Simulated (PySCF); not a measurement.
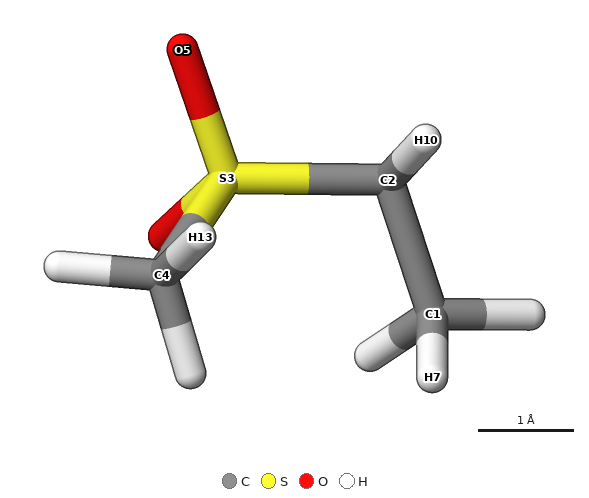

The structure as given in the input (stick view, seen at an oblique angle; atoms are numbered from 1 in the order of the input). Bond lengths as drawn: C–C 1.51 Å, C–H 1.08 to 1.11 Å, C–S 1.71 to 1.90 Å and O–S 1.46 to 1.47 Å.

## Spin–spin coupling calculation, with input and output: C3H7O2S (charge −1)

C3H7O2S, charge −1, SMILES C[CH-]S(C)(=O)=O, computed with wB97X/def2-TZVP indirect spin-spin coupling, non-relativistic, gas phase (PySCF 2.14.0).

The geometry comes from this level: GFN2-xTB. It belongs to a series of runs on one base structure; here: wB97X/def2-TZVP; aux def2-universal-jkfit. Figures and captions count atoms from 1; the log counts them from 0 in places.

**Input**
```
{"job": {"kind": "j", "xc": "wB97X", "basis": "def2-TZVP", "scf": {"aux": "def2-universal-jkfit"}}, "charge": -1, "multiplicity": 1}
C     -1.720306     0.499240     0.196735
C     -1.026967    -0.807271     0.497144
S      0.415628    -0.912537    -0.419019
C      1.702352     0.447215    -0.091934
O      1.149691    -2.133387    -0.076538
O      0.142796    -0.745866    -1.848262
H     -1.260511     1.399790     0.643504
H     -2.758116     0.468889     0.542985
H     -1.723981     0.627427    -0.884773
H     -0.707603    -0.887076     1.540223
H      2.537706     0.257762    -0.751236
H      1.242946     1.402326    -0.313378
H      2.001977     0.383975     0.946821
```

The first line tells a small driver script what to run in PySCF; the rest is the geometry in Å.

Machine: 1 CPU thread, shared host.

Run as:
```bash
OMP_NUM_THREADS=1 python <driver script> task.json out
```

**Log**
```
final grid: 105392 points
cycle   1  E = -666.9376265966  dE =  1.321e+00  |g| = 1.167e+00  |ddm| = 2.895e+00
cycle   2  E = -666.8126727639  dE =  1.250e-01  |g| = 1.529e+00  |ddm| = 2.193e+00
cycle   3  E = -667.1989194093  dE = -3.862e-01  |g| = 9.753e-02  |ddm| = 1.241e+00
cycle   4  E = -667.2010077050  dE = -2.088e-03  |g| = 3.874e-02  |ddm| = 1.227e-01
cycle   5  E = -667.2014115178  dE = -4.038e-04  |g| = 9.185e-03  |ddm| = 5.581e-02
cycle   6  E = -667.2014361219  dE = -2.460e-05  |g| = 4.129e-03  |ddm| = 1.689e-02
cycle   7  E = -667.2014410958  dE = -4.974e-06  |g| = 7.644e-04  |ddm| = 8.481e-03
cycle   8  E = -667.2014415239  dE = -4.281e-07  |g| = 2.635e-04  |ddm| = 4.773e-03
cycle   9  E = -667.2014415751  dE = -5.126e-08  |g| = 2.045e-04  |ddm| = 1.852e-03
cycle  10  E = -667.2014415884  dE = -1.322e-08  |g| = 5.150e-05  |ddm| = 6.660e-04
cycle  11  E = -667.2014415903  dE = -1.908e-09  |g| = 2.804e-05  |ddm| = 3.332e-04
cycle  12  E = -667.2014415906  dE = -3.339e-10  |g| = 6.184e-06  |ddm| = 1.327e-04
converged SCF energy = -667.2014415906

Indirect spin-spin couplings (Hz)
  i      j    bonds     total        FC       PSO       DSO        SD
  0 C    1 C    1     22.411    22.803    -0.609     0.218         -
  0 C    2 S    2     -0.415    -0.296    -0.134     0.015         -
  0 C    3 C    3      0.474     0.472    -0.001     0.003         -
  0 C    4 O    3     -0.899    -0.929    -0.042     0.073         -
  0 C    5 O    3     -0.087    -0.116     0.030    -0.001         -
  0 C    6 H    1     99.170    96.876     1.526     0.768         -
  0 C    7 H    1    106.538   104.345     1.494     0.699         -
  0 C    8 H    1    108.235   106.271     1.159     0.805         -
  0 C    9 H    2     -0.621    -0.610     0.125    -0.137         -
  0 C   10 H    4      0.728     0.809     0.215    -0.296         -
  0 C   11 H    4      0.784     0.735    -0.177     0.226         -
  1 C    2 S    1    -13.685   -10.039    -3.715     0.069         -
  1 C    3 C    2     -5.994    -5.561    -0.383    -0.049         -
  1 C    4 O    2     -7.021    -8.446     1.385     0.041         -
  1 C    5 O    2     -6.208    -7.498     1.247     0.043         -
  1 C    6 H    2     -2.515    -2.557     0.183    -0.141         -
  1 C    7 H    2      5.299     5.218     0.142    -0.061         -
  1 C    8 H    2     -5.467    -5.606     0.110     0.029         -
  1 C    9 H    1    107.409   104.558     1.737     1.115         -
  1 C   10 H    3     -1.454    -1.217     0.293    -0.530         -
  1 C   11 H    3     -0.061     0.106    -0.078    -0.089         -
  1 C   12 H    3     -0.158    -0.113     0.028    -0.073         -
  2 S    3 C    1     -7.302    -7.080    -0.281     0.059         -
  2 S    6 H    3      1.584     1.610    -0.049     0.023         -
  2 S    7 H    3     11.730    11.758     0.059    -0.087         -
  2 S    8 H    3      3.058     3.202    -0.222     0.078         -
  2 S    9 H    2     -2.019    -1.333    -0.735     0.049         -
  2 S   10 H    2     -1.810    -1.805    -0.036     0.030         -
  2 S   11 H    2     -0.141    -0.176    -0.003     0.039         -
  2 S   12 H    2     -0.032    -0.025    -0.043     0.035         -
  3 C    4 O    2     -3.443    -4.304     0.841     0.020         -
  3 C    5 O    2     -3.673    -4.619     0.928     0.018         -
  3 C    6 H    4      1.262     1.186    -0.130     0.207         -
  3 C    7 H    4      0.859     0.940     0.200    -0.280         -
  3 C    9 H    3     -1.042    -1.046     0.022    -0.018         -
  3 C   10 H    1    121.723   119.873     1.052     0.798         -
  3 C   11 H    1    114.778   112.780     1.198     0.800         -
  3 C   12 H    1    116.078   114.108     1.183     0.788         -
  4 O    7 H    4      0.274     0.206    -0.163     0.231         -
  4 O    8 H    4      0.444     0.168    -0.027     0.303         -
  4 O    9 H    3      0.338     0.228     0.101     0.009         -
  4 O   10 H    3      0.383     0.279     0.094     0.010         -
  4 O   11 H    3     -1.220    -1.596     0.032     0.343         -
  4 O   12 H    3      0.186     0.159     0.023     0.004         -
  5 O    9 H    3     -1.480    -2.133     0.239     0.415         -
  5 O   10 H    3      0.358     0.246     0.118    -0.006         -
  5 O   11 H    3      0.238     0.221     0.012     0.005         -
  5 O   12 H    3     -1.225    -1.564    -0.003     0.342         -
  6 H    7 H    2     -9.254    -9.204     2.172    -2.223         -
  6 H    8 H    2     -9.645    -9.622     1.959    -1.982         -
  6 H    9 H    3      3.941     3.819     0.146    -0.024         -
  6 H   10 H    5     -0.186     0.011     0.649    -0.846         -
  6 H   11 H    5      0.234    -0.202    -1.615     2.052         -
  7 H    8 H    2    -11.660   -11.545     2.153    -2.267         -
  7 H    9 H    3      0.643     0.714     0.769    -0.840         -
  7 H   10 H    5     -0.532    -0.185     1.094    -1.441         -
  7 H   11 H    5     -0.295    -0.146     0.605    -0.753         -
  7 H   12 H    5     -0.291    -0.082     0.763    -0.972         -
  8 H    9 H    3     10.878    11.413     2.009    -2.544         -
  8 H   10 H    5     -0.225     0.012     0.649    -0.886         -
  8 H   11 H    5      0.234    -0.000    -0.798     1.032         -
  8 H   12 H    5     -0.230    -0.002     0.733    -0.961         -
  9 H   10 H    4     -0.169     0.245     1.096    -1.509         -
  9 H   12 H    4      0.610     0.371    -0.769     1.008         -
 10 H   11 H    2     -8.786    -8.766     2.361    -2.382         -
 10 H   12 H    2     -8.492    -8.453     2.392    -2.431         -
 11 H   12 H    2     -7.854    -7.823     2.400    -2.432         -
```

**Summary**

- outcome: converged
- total energy: −667.201442 hartree
- HOMO: −2.84 eV
- LUMO: 6.89 eV
- wall time: 55 s
- peak memory: 1 GiB

Settings chosen away from the usual ones: wB97X/def2-TZVP; aux def2-universal-jkfit.

Hardware: one thread of Intel Xeon Platinum 8488C. The machine was shared with other jobs.
